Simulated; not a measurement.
## Σ3 (111) boundary in bcc Mo with Re (substitutional): structure and resistance

Aim: the relaxed structure and the specific resistance of the Σ3 (111) boundary in bcc Mo with Re (substitutional).

Program: an electronic-structure code. Level of theory: plane-wave DFT, PBE, PAW files; relaxation of a bicrystal slab with its lowest layers held; PAW set soft_1, in the first sound run; inputs show where later runs differ. Results are calculated unless marked as measured.

## 1. The structure

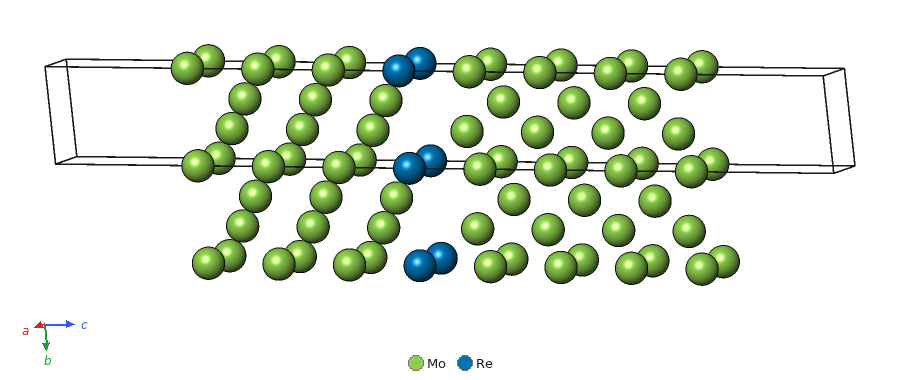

The cell as given, from the side, with the c axis across the page (molybdenum green, rhenium blue). 1×2×1 cells are drawn. Some periodic images of atoms are drawn too.

The cell holds 21 atoms: 20 Mo and 1 Re. Its edges and angles: a = 4.451 Å, b = 4.451 Å, c = 30.078 Å, α = 90.0°, β = 90.0°, γ = 120.0°. It derives from Mo. built on the (1 1 1) plane; 2 overlapping atoms removed and the grains opened by 0 Å. Vacuum lies along c.

## 2. Relaxing the bicrystal

The boundary is built by mirroring the lower grain in the boundary plane and removing any atoms that overlap; then the Re is put in at the boundary. A thin bicrystal slab is relaxed first, with the lowest layers held and the upper grain free to shift and open.

input.yaml

```yaml
crystal:
  lattice:
    - [4.4505300808, 0.0, 0.0]
    - [-2.2252650404, 3.8542721103, 0.0]
    - [0.0, 0.0, 30.0776736206]
  atoms:
    - { symbol: Mo, position: [0.0, 0.0, 0.1662362609] }
    - { symbol: Mo, position: [0.3333333333, 0.6666666667, 0.1964400812] }
    - { symbol: Mo, position: [0.6666666667, 0.3333333333, 0.2266439015] }
    - { symbol: Mo, position: [0.0, 0.0, 0.2568477218] }
    - { symbol: Mo, position: [0.3333333333, 0.6666666667, 0.2870515421] }
    - { symbol: Mo, position: [0.6666666667, 0.3333333333, 0.3172553623] }
    - { symbol: Mo, position: [0.0, 0.0, 0.3474591826] }
    - { symbol: Mo, position: [0.3333333333, 0.6666666667, 0.3776630029] }
    - { symbol: Mo, position: [0.6666666667, 0.3333333333, 0.4078668232] }
    - { symbol: Re, position: [0.0, 0.0, 0.4380706435] }
    - { symbol: Mo, position: [0.3333333333, 0.6666666667, 0.498478284] }
    - { symbol: Mo, position: [0.0, 0.0, 0.5286821043] }
    - { symbol: Mo, position: [0.6666666667, 0.3333333333, 0.5588859246] }
    - { symbol: Mo, position: [0.3333333333, 0.6666666667, 0.5890897449] }
    - { symbol: Mo, position: [0.0, 0.0, 0.6192935652] }
    - { symbol: Mo, position: [0.6666666667, 0.3333333333, 0.6494973855] }
    - { symbol: Mo, position: [0.3333333333, 0.6666666667, 0.6797012058] }
    - { symbol: Mo, position: [0.0, 0.0, 0.709905026] }
    - { symbol: Mo, position: [0.6666666667, 0.3333333333, 0.7401088463] }
    - { symbol: Mo, position: [0.3333333333, 0.6666666667, 0.7703126666] }
    - { symbol: Mo, position: [0.0, 0.0, 0.8005164869] }
kpoints:
  mp_grid: { grid: [6, 6, 1] }
hamiltonian:
  xc: pbe
  pseudopotentials: { kind: paw, paw: { folder: soft_1 } }
scf:
  occupations: { method: fermi_dirac, width: 0.1 }
relax:
  f_tol: 0.03
  max_steps: 80
  constraints: [{ sites: [0, 1, 2, 3] }]
```

Command:

```sh
$ dft run input.yaml --threads 4 --pin off --max-ram 15360MiB --backend cpu --events-out ev --progress --plain --runs-dir out
```

Numbers of over 12 decimals in the logs are rounded to 6 here.

The program printed:

```text
Engine: dft, aarch64-unknown-linux-gnu
Pseudopotentials: kind: paw
Pseudopotential: Mo, paw, valence charge 14, recommended cutoff 420 eV (normal), soft_1/Mo.paw
Pseudopotential: Re, paw, valence charge 15, recommended cutoff 420 eV (normal), soft_1/Re.paw
Functional definition: PBE
  parameter kappa = 0.804
  parameter beta = 0.066725
  exchange = pbe_x(kappa = kappa, mu = beta*pi^2/3)
  correlation = pbe_c(beta = beta)
Crystal: 21 atoms, lattice volume = 515.939 Å³
Basis set: ecut = 420 eV, 10151 PW (Γ), exchange–correlation on 60×60×432 points (8 copies of the dense FFT grid, shifted against one another)
Bands: 177, of which v1, the nominal top of the filled ones, is band 148 counted from 1 (147 counted from 0)
Symmetry: 6 space group operations
Space group: P3m1 (ITA 156), of the structure as read, at distance tolerance 8.0e-5 Å
k-points: 7 of 36 (time reversal used)
Non-local potential: Mo, projectors of the file, l = 0: 3, l = 1: 2, l = 2: 2, l = 3: 1
Non-local potential: Re, projectors of the file, l = 0: 3, l = 1: 2, l = 2: 2, l = 3: 1
PAW form: soft (Blöchl's): semilocal exchange-correlation on the pseudo side does not see the compensation charge
PAW one-centre angular grid: Mo, 590 points (default); XC on 64 Gauss nodes
PAW one-centre angular grid: Re, 590 points (default); XC on 64 Gauss nodes
Initial density: superposition of atomic densities (neutral atoms: chi_scale 0, normalization atom)
Initial wavefunctions: pseudopotential atomic-orbital guess
Functional: x = pbe(κ = 0.804, μ = 0.219515), c = pbe(β = 0.066725)
SCF iter   1: F=—  HF=-109997.895531 eV  |F-HF|=—  |Δ(HF+E_count)|=         —  Δρ=8.97e-2  dr2=1.95e2  ethr=3.10e-3  ⟨swp⟩=7.9  Hψ=5117  notcnv=0
preconditioner: auto → LDOS  [metal: Δε(μ)=0.007 eV  Ē_g=4.370 eV  σ=0.100 eV  W_gap=0.02  n_scr=124 (ndim 8)  ℏωp=18.4 eV  f_vac=0.279  D(μ)=15.60/eV (n_scr^D=124)  β→1.0]
SCF iter   2: F=—  HF=-109990.247659 eV  |F-HF|=—  |Δ(HF+E_count)|=    7.65e0  Δρ=7.53e-2  dr2=1.97e2  ethr=3.10e-3  ⟨swp⟩=5.0  Hψ=3476  notcnv=0
SCF iter   3: F=—  HF=-109980.863821 eV  |F-HF|=—  |Δ(HF+E_count)|=    9.38e0  Δρ=1.68e-2  dr2=5.10e0  ethr=3.10e-3  ⟨swp⟩=4.3  Hψ=3243  notcnv=0
SCF iter   4: F=—  HF=-109980.542466 eV  |F-HF|=—  |Δ(HF+E_count)|=   3.21e-1  Δρ=5.92e-3  dr2=3.12e-1  ethr=1.73e-3  ⟨swp⟩=3.7  Hψ=2028  notcnv=0
SCF iter   5: F=—  HF=-109980.502025 eV  |F-HF|=—  |Δ(HF+E_count)|=   4.04e-2  Δρ=2.37e-3  dr2=7.52e-2  ethr=1.06e-4  ⟨swp⟩=3.0  Hψ=2139  notcnv=0
SCF iter   6: F=—  HF=-109980.499450 eV  |F-HF|=—  |Δ(HF+E_count)|=   2.58e-3  Δρ=6.91e-4  dr2=1.08e-2  ethr=2.55e-5  ⟨swp⟩=2.6  Hψ=1852  notcnv=0
SCF iter   7: F=—  HF=-109980.501264 eV  |F-HF|=—  |Δ(HF+E_count)|=   1.81e-3  Δρ=3.68e-4  dr2=1.74e-3  ethr=3.66e-6  ⟨swp⟩=2.0  Hψ=1641  notcnv=0
SCF iter   8: F=—  HF=-109980.501168 eV  |F-HF|=—  |Δ(HF+E_count)|=   9.59e-5  Δρ=1.16e-4  dr2=3.24e-4  ethr=5.90e-7  ⟨swp⟩=2.0  Hψ=1770  notcnv=0
SCF iter   9: F=—  HF=-109980.501175 eV  |F-HF|=—  |Δ(HF+E_count)|=   7.17e-6  Δρ=6.98e-5  dr2=7.67e-5  ethr=1.10e-7  ⟨swp⟩=2.4  Hψ=1779  notcnv=0
SCF iter  10: F=-109980.501165 eV  HF=-109980.501170 eV  |F-HF|=5.38e-6  |Δ(HF+E_count)|=   4.66e-6  Δρ=1.85e-5  dr2=9.09e-6  ethr=7.63e-9  ⟨swp⟩=4.9  Hψ=3814  notcnv=0
SCF 1 converged in 10 iterations: F = -109980.501165 eV  dr2 = 9.09e-6
  greatest PAW one-centre occupation: 1.000 electrons in one spin orbital (limit 2), on the Re atom at site 9 (counted from 0), in its partial waves of l = 0
relax step   1: F+E_penalty+E_count = -109980.50116505 eV  Δ(F+E_penalty+E_count) = +0.000e0 eV  max|allowed force component| = 1.886e0 eV/Å  Δτ_max = 0.0000 Å  (10 SCF iters, dr2 threshold 2.25e-5 eV, accepted)
Initial density: handed on by an earlier stage of this run
Initial wavefunctions: those handed on with the density
iter 1 solved again at ethr=1.17e-3 eV; its pass at ethr=3.10e-3 eV (dr2=3.44e0 eV) is discarded
SCF iter   1: F=—  HF=-109981.705200 eV  |F-HF|=—  |Δ(HF+E_count)|=         —  Δρ=1.50e-2  dr2=3.62e0  ethr=1.17e-3  ⟨swp⟩=1.1  Hψ=4243  notcnv=0
preconditioner: auto → LDOS  [metal: Δε(μ)=0.027 eV  Ē_g=3.848 eV  σ=0.100 eV  W_gap=0.07  n_scr=124 (ndim 8)  ℏωp=18.4 eV  f_vac=0.286  D(μ)=17.44/eV (n_scr^D=124)  β→1.0]
SCF iter   2: F=—  HF=-109981.587280 eV  |F-HF|=—  |Δ(HF+E_count)|=   1.18e-1  Δρ=7.04e-3  dr2=6.69e-1  ethr=1.17e-3  ⟨swp⟩=4.6  Hψ=2458  notcnv=0
SCF iter   3: F=—  HF=-109981.530548 eV  |F-HF|=—  |Δ(HF+E_count)|=   5.67e-2  Δρ=3.77e-3  dr2=1.74e-1  ethr=2.27e-4  ⟨swp⟩=3.0  Hψ=2020  notcnv=0
SCF iter   4: F=—  HF=-109981.511939 eV  |F-HF|=—  |Δ(HF+E_count)|=   1.86e-2  Δρ=5.52e-4  dr2=2.95e-3  ethr=5.91e-5  ⟨swp⟩=2.3  Hψ=1833  notcnv=0
SCF iter   5: F=—  HF=-109981.512576 eV  |F-HF|=—  |Δ(HF+E_count)|=   6.37e-4  Δρ=2.46e-4  dr2=6.50e-4  ethr=1.00e-6  ⟨swp⟩=2.7  Hψ=2247  notcnv=0
SCF iter   6: F=-109981.512549 eV  HF=-109981.512597 eV  |F-HF|=4.83e-5  |Δ(HF+E_count)|=   2.16e-5  Δρ=8.43e-5  dr2=8.09e-5  ethr=3.39e-8  ⟨swp⟩=3.6  Hψ=4868  notcnv=0
SCF 2 converged in 6 iterations: F = -109981.512549 eV  dr2 = 8.09e-5
relax step   2: F+E_penalty+E_count = -109981.51254904 eV  Δ(F+E_penalty+E_count) = -1.011e0 eV  max|allowed force component| = 1.021e0 eV/Å  Δτ_max = 0.1947 Å  (6 SCF iters, dr2 threshold 1.00e-4 eV, accepted)
iter 1 solved again at ethr=1.54e-3 eV; its pass at ethr=3.10e-3 eV (dr2=4.53e0 eV) is discarded
SCF iter   1: F=—  HF=-109982.048857 eV  |F-HF|=—  |Δ(HF+E_count)|=         —  Δρ=1.37e-2  dr2=4.94e0  ethr=1.54e-3  ⟨swp⟩=1.3  Hψ=4203  notcnv=0
preconditioner: auto → LDOS  [metal: Δε(μ)=0.074 eV  Ē_g=3.858 eV  σ=0.100 eV  W_gap=0.18  n_scr=124 (ndim 8)  ℏωp=18.4 eV  f_vac=0.288  D(μ)=17.06/eV (n_scr^D=124)  β→1.0]
SCF iter   2: F=—  HF=-109981.930104 eV  |F-HF|=—  |Δ(HF+E_count)|=   1.19e-1  Δρ=5.68e-3  dr2=4.01e-1  ethr=1.54e-3  ⟨swp⟩=3.1  Hψ=1531  notcnv=0
SCF iter   3: F=—  HF=-109981.892186 eV  |F-HF|=—  |Δ(HF+E_count)|=   3.79e-2  Δρ=3.04e-3  dr2=1.06e-1  ethr=1.36e-4  ⟨swp⟩=2.4  Hψ=2303  notcnv=0
SCF iter   4: F=—  HF=-109981.880180 eV  |F-HF|=—  |Δ(HF+E_count)|=   1.20e-2  Δρ=5.28e-4  dr2=1.97e-3  ethr=3.59e-5  ⟨swp⟩=2.0  Hψ=1790  notcnv=0
SCF iter   5: F=—  HF=-109981.881020 eV  |F-HF|=—  |Δ(HF+E_count)|=   8.41e-4  Δρ=1.45e-4  dr2=2.41e-4  ethr=6.67e-7  ⟨swp⟩=2.7  Hψ=2232  notcnv=0
SCF iter   6: F=-109981.881001 eV  HF=-109981.881017 eV  |F-HF|=1.60e-5  |Δ(HF+E_count)|=   3.42e-6  Δρ=4.82e-5  dr2=2.37e-5  ethr=2.21e-8  ⟨swp⟩=3.3  Hψ=4711  notcnv=0
SCF 3 converged in 6 iterations: F = -109981.881001 eV  dr2 = 2.37e-5
relax step   3: F+E_penalty+E_count = -109981.88100091 eV  Δ(F+E_penalty+E_count) = -3.685e-1 eV  max|allowed force component| = 5.860e-1 eV/Å  Δτ_max = 0.1997 Å  (6 SCF iters, dr2 threshold 6.51e-5 eV, accepted)
[...]
relax step   4: F+E_penalty+E_count = -109982.05231386 eV  Δ(F+E_penalty+E_count) = -1.713e-1 eV  max|allowed force component| = 2.834e-1 eV/Å  Δτ_max = 0.1945 Å  (6 SCF iters, dr2 threshold 1.00e-4 eV, accepted)
[...]
relax step   5: F+E_penalty+E_count = -109982.16461341 eV  Δ(F+E_penalty+E_count) = -1.123e-1 eV  max|allowed force component| = 1.841e-1 eV/Å  Δτ_max = 0.1931 Å  (7 SCF iters, dr2 threshold 1.88e-5 eV, accepted)
[...]
relax step   6: F+E_penalty+E_count = -109982.19735730 eV  Δ(F+E_penalty+E_count) = -3.274e-2 eV  max|allowed force component| = 9.059e-2 eV/Å  Δτ_max = 0.1695 Å  (8 SCF iters, dr2 threshold 7.93e-6 eV, accepted)
[...]
relax step   7: F+E_penalty+E_count = -109982.19837571 eV  Δ(F+E_penalty+E_count) = -1.018e-3 eV  max|allowed force component| = 2.483e-2 eV/Å  Δτ_max = 0.0134 Å  (5 SCF iters, dr2 threshold 1.99e-6 eV, accepted)
iter 1 solved again at ethr=2.78e-10 eV; its pass at ethr=3.10e-3 eV (dr2=8.19e-7 eV) is discarded
SCF iter   1: F=—  HF=-109982.198311 eV  |F-HF|=—  |Δ(HF+E_count)|=         —  Δρ=8.64e-6  dr2=8.09e-7  ethr=2.78e-10  ⟨swp⟩=2.9  Hψ=3006  notcnv=0
preconditioner: auto → LDOS  [metal: Δε(μ)=0.012 eV  Ē_g=3.939 eV  σ=0.100 eV  W_gap=0.03  n_scr=124 (ndim 8)  ℏωp=18.4 eV  f_vac=0.303  D(μ)=17.18/eV (n_scr^D=124)  β→1.0]
SCF iter   2: F=—  HF=-109982.198376 eV  |F-HF|=—  |Δ(HF+E_count)|=   6.54e-5  Δρ=5.90e-6  dr2=4.33e-7  ethr=2.74e-10  ⟨swp⟩=2.3  Hψ=2463  notcnv=0
SCF iter   3: F=-109982.198376 eV  HF=-109982.198376 eV  |F-HF|=3.83e-8  |Δ(HF+E_count)|=   1.09e-8  Δρ=2.52e-6  dr2=7.04e-8  ethr=3.39e-11  ⟨swp⟩=2.7  Hψ=4603  notcnv=0
SCF 8 converged in 3 iterations: F = -109982.198376 eV  dr2 = 7.04e-8
relax step   8: F+E_penalty+E_count = -109982.19837625 eV  Δ(F+E_penalty+E_count) = -5.439e-7 eV  max|allowed force component| = 2.487e-2 eV/Å  Δτ_max = 0.0000 Å  (3 SCF iters, accepted)
SCF converged after 3 iterations
Free energy (F): -109982.198376 eV
Harris-Foulkes:  -109982.198376 eV  (|F-HF|=3.83e-8)
Internal energy: -109981.639646 eV  (E = F + TS)
E sigma→0 (E₀):  -109981.919011 eV
Entropy (-TS):   -0.558731 eV (-26.606 meV/atom)
Fermi energy:    12.043449 eV
--- Per-component energies (eV) ---
  E_band       = -3833.847978
  E_kinetic    = 8948.136532
  E_local      = -296839.921861  (includes V_loc(G=0)·N_el)
  E_nonlocal   = 3053.184447
  E_hartree    = 144511.398071
  E_xc         = -3869.424638
  E_vxc        = -4668.311790  (∫ρ·V_xc dr)
  E_paw        = -72942.903533  (= ΣΔE_a)
  E_vpaw       = -3349.765806  (= ΣTr[D̂ρ^β])
  E_aug_tail   = 0.001042  (compensation charges beyond the density's cutoff)
  E_ewald      = 107157.890296
  E_smearing   = -0.558731  (= −TS)
  E_closure    = 0.000000  (closes the sum)
  Σ components = -109982.198376   (vs F -109982.198376, Δ=0.00e0)
--- Forces (eV/Å), atoms counted from 1 ---
  atom   1  Mo     0.00000000     0.00000000     2.00540307
  atom   2  Mo     0.00000000    -0.00000000    -0.11829481
  atom   3  Mo    -0.00000000    -0.00000000    -0.90667030
  atom   4  Mo    -0.00000000    -0.00000000    -0.97833113
  atom   5  Mo    -0.00000000     0.00000000    -0.00670274
  atom   6  Mo     0.00000000     0.00000000    -0.00176614
  atom   7  Mo     0.00000000     0.00000000     0.00724358
  atom   8  Mo    -0.00000000    -0.00000000     0.01734137
  atom   9  Mo     0.00000000     0.00000000    -0.00022347
  atom  10  Re     0.00000000    -0.00000000    -0.01192658
  atom  11  Mo     0.00000000    -0.00000000    -0.00975935
  atom  12  Mo     0.00000000    -0.00000000    -0.02486970
  atom  13  Mo     0.00000000     0.00000000     0.01644232
  atom  14  Mo    -0.00000000     0.00000000     0.01212460
  atom  15  Mo     0.00000000     0.00000000    -0.01165839
  atom  16  Mo     0.00000000     0.00000000     0.01792741
  atom  17  Mo     0.00000000    -0.00000000    -0.01022319
  atom  18  Mo    -0.00000000     0.00000000     0.01511930
  atom  19  Mo     0.00000000    -0.00000000    -0.00940269
  atom  20  Mo     0.00000000    -0.00000000     0.01253348
  atom  21  Mo     0.00000000     0.00000000    -0.01422096
  max |Σ_I F_I| component: 8.57e-5 eV/Å
--- Relaxed structure (8 steps of the walk, 8 accepted, 0 SCFs on fresh bases) ---
  F+E_penalty+E_count = -109982.19837625 eV   max|allowed force component| = 2.487e-2 eV/Å
  atoms:
    - { symbol: Mo, position: [0, 4.195854223681496e-19, 0.1662362609] }
    - { symbol: Mo, position: [0.333333, 0.666667, 0.1964400812] }
    - { symbol: Mo, position: [0.666667, 0.333333, 0.226644] }
    - { symbol: Mo, position: [0, 4.195854223681496e-19, 0.2568477218] }
    - { symbol: Mo, position: [0.333333, 0.666667, 0.287394] }
    - { symbol: Mo, position: [0.666667, 0.333333, 0.318117] }
    - { symbol: Mo, position: [4.2300000226798505e-19, 4.195854223681493e-19, 0.347947] }
    - { symbol: Mo, position: [0.333333, 0.666667, 0.379484] }
    - { symbol: Mo, position: [0.666667, 0.333333, 0.413433] }
    - { symbol: Re, position: [-4.961056305070905e-18, 4.1958542236814845e-19, 0.432345] }
    - { symbol: Mo, position: [0.333333, 0.666667, 0.475461] }
    - { symbol: Mo, position: [-1.240090799021645e-17, 4.1958542236814937e-19, 0.514369] }
    - { symbol: Mo, position: [0.666667, 0.333333, 0.539822] }
    - { symbol: Mo, position: [0.333333, 0.666667, 0.570117] }
    - { symbol: Mo, position: [-1.5000876745940584e-17, 4.1958542236814903e-19, 0.601979] }
    - { symbol: Mo, position: [0.666667, 0.333333, 0.631561] }
    - { symbol: Mo, position: [0.333333, 0.666667, 0.663269] }
    - { symbol: Mo, position: [-1.4628614870843357e-17, 4.195854223681472e-19, 0.693020] }
    - { symbol: Mo, position: [0.666667, 0.333333, 0.727291] }
    - { symbol: Mo, position: [0.333333, 0.666667, 0.751382] }
    - { symbol: Mo, position: [-2.1407625025465455e-17, 4.195854223681486e-19, 0.775807] }
```

Elapsed: 2 min, on 4 threads of Arm Neoverse V2, shared host; peak memory 2 GiB.

Relaxation path:

```tsv
step	energy less that of the first step (eV)	largest force component (eV/Å)
1	0.0000	1.8864
2	-1.0114	1.0207
3	-1.3798	0.5860
4	-1.5511	0.2834
5	-1.6634	0.1841
6	-1.6962	0.0906
7	-1.6972	0.0248
8	-1.6972	0.0249
```

The run keeps the 6 symmetry operations that it works with, so distortions that break them were not tested.

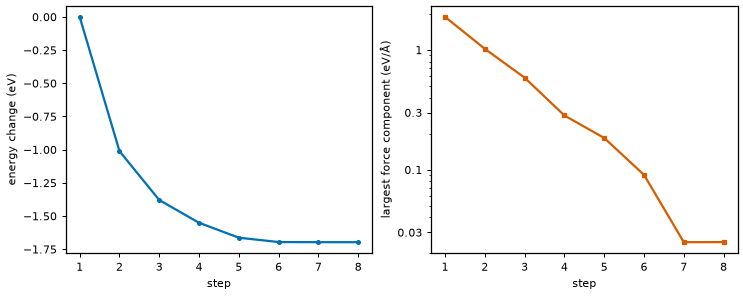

Energy and largest force along the relaxation.

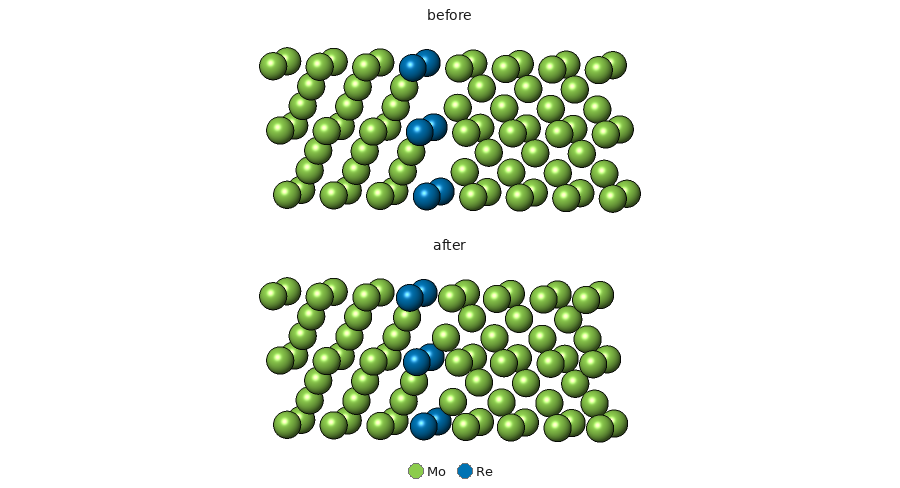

The structure before and after the relaxation, drawn at the same scale.

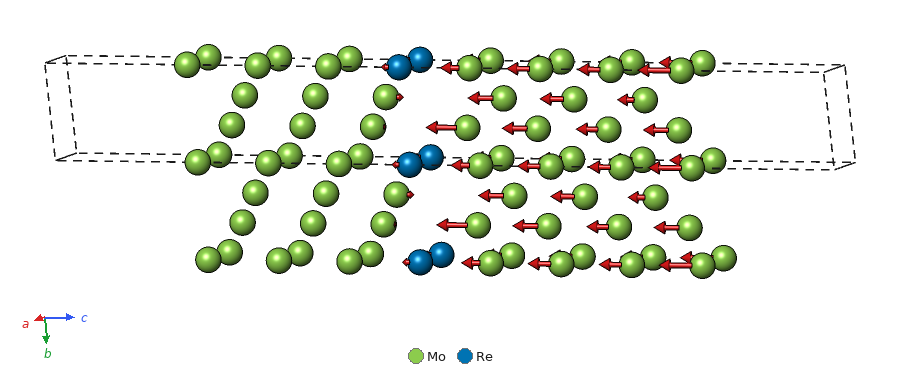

Displacements in the relaxation, exaggerated; the longest in the cell stands for 0.74 Å. 1×2×1 cells are drawn. Some periodic images of atoms are drawn too.

The atoms that moved most (Å):

```tsv
atom	dx	dy	dz	length
Mo21	0.000	0.000	-0.743	0.743
Mo11	0.000	0.000	-0.692	0.692
Mo13	0.000	0.000	-0.573	0.573
Mo14	0.000	0.000	-0.571	0.571
Mo20	0.000	0.000	-0.569	0.569
Mo16	0.000	0.000	-0.539	0.539
Mo15	0.000	0.000	-0.521	0.521
Mo18	0.000	0.000	-0.508	0.508
```

Numbers from this step:

- free energy: -109982.1984 eV
- energy at zero smearing: -109981.9190 eV
- Fermi energy: 12.04 eV

The largest force component on a free atom ends at 0.025 eV/Å, under the tolerance of 0.03, after 8 steps.

(Part 1 of 2 ends here.)

[Logs are printed without paths, hosts, clocks, repeated set-up lines and the standing remarks that a program may print on its own settings, such as how far it seeks lower states.]

[Hosts, paths, dates, database ids (printed as entryN), source tags and the programs' standing remarks are cut or masked in the printed files.]
